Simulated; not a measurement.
## Single-point calculation, with input and output: CH4FOSn

CH4FOSn, multiplicity 4, SMILES [CH3][SnH]([O])[F], set up with UKS TPSS/STO-3G.

The geometry comes from this level: PBE0-D4/def2-TZVP.

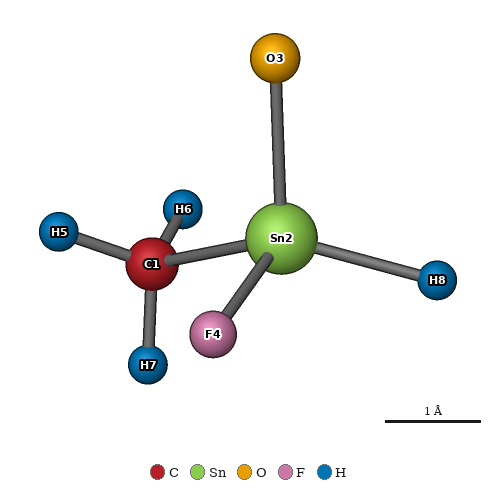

**Figure 1.** The structure as given in the input (ball-and-stick view, seen at a tilt; atoms are numbered from 1 in the order of the input). Sticks mark near contacts. Bond lengths as drawn: C–H 1.09 Å, C–Sn 2.12 Å, F–Sn 1.92 Å, H–Sn 1.70 Å and O–Sn 1.98 Å.

## Input file
```yaml
crystal:
  periodic: [false, false, false]
  atoms:
    - {symbol: C, position_ang: [-0.459059, 1.024408, 0.343192]}
    - {symbol: Sn, position_ang: [0.442145, -0.743447, -0.393745]}
    - {symbol: O, position_ang: [1.687427, -1.427513, 0.983777]}
    - {symbol: F, position_ang: [-0.976550, -2.036503, -0.512006]}
    - {symbol: H, position_ang: [-0.926206, 0.798263, 1.300725]}
    - {symbol: H, position_ang: [0.294135, 1.800389, 0.473079]}
    - {symbol: H, position_ang: [-1.218091, 1.357027, -0.363838]}
    - {symbol: H, position_ang: [1.248300, -0.829725, -1.886985]}
basis:
  gaussian: {orbitals: STO-3G}
magnetization: {spin_polarized: true, initial_magnetization: 3}
hamiltonian: {xc: {name: TPSS}}
output: {forces: true}
```

Hardware: 4 threads of AMD EPYC, 15 GiB of memory available, shared host.

Command:
```bash
dft run in.yaml --threads 4 --pin off --events-out ev --progress --plain --max-ram 10444MiB
```

## Log
```
Error: YAML parse error: error: line 15 column 19: hamiltonian.xc: no functional is named "TPSS"; the names, which are not case-sensitive, are SVWN5, SPW92, PBE, PBE0, PBEsol, revPBE, revPBE0, RPBE, rPW86-PBE, HSE06, wPBEh, LC-wPBE, HISS, HF, BLYP, B3LYP, B3LYP5, BHLYP, CAM-B3LYP, r2SCAN, r2SCANh, r2SCAN0, r2SCAN50, B97, wB97, wB97X, wB97X-V, B97M-V, wB97M-V, B2PLYP, B2GP-PLYP, PBE0-DH, PBE-QIDH
  --> <input>:15:19
   |
13 |   gaussian: {orbitals: STO-3G}
14 | magnetization: {spin_polarized: true, initial_magnetization: 3}
15 | hamiltonian: {xc: {name: TPSS}}
   |                   ^ hamiltonian.xc: no functional is named "TPSS"; the names, which are not case-sensitive, are SVWN5, SPW92, PBE, PBE0, PBEsol, revPBE, revPBE0, RPBE, rPW86-PBE, HSE06, wPBEh, LC-wPBE, HISS, HF, BLYP, B3LYP, B3LYP5, BHLYP, CAM-B3LYP, r2SCAN, r2SCANh, r2SCAN0, r2SCAN50, B97, wB97, wB97X, wB97X-V, B97M-V, wB97M-V, B2PLYP, B2GP-PLYP, PBE0-DH, PBE-QIDH
16 | output: {forces: true}
   |
```

## What the run reported

```tsv
quantity	value
outcome	refused by the program
```

## Diagnosis

This input holds a deliberate fault: method. The program refused the input: “YAML parse error: error: line 15 column 19: hamiltonian.xc: no functional is named "TPSS" …”

Cost: the run behind this (8 atoms in its input) lasted 0.05 s of wall time on 4 threads of AMD EPYC 9R45. The machine was shared, so the time is rough. The program was a development build.
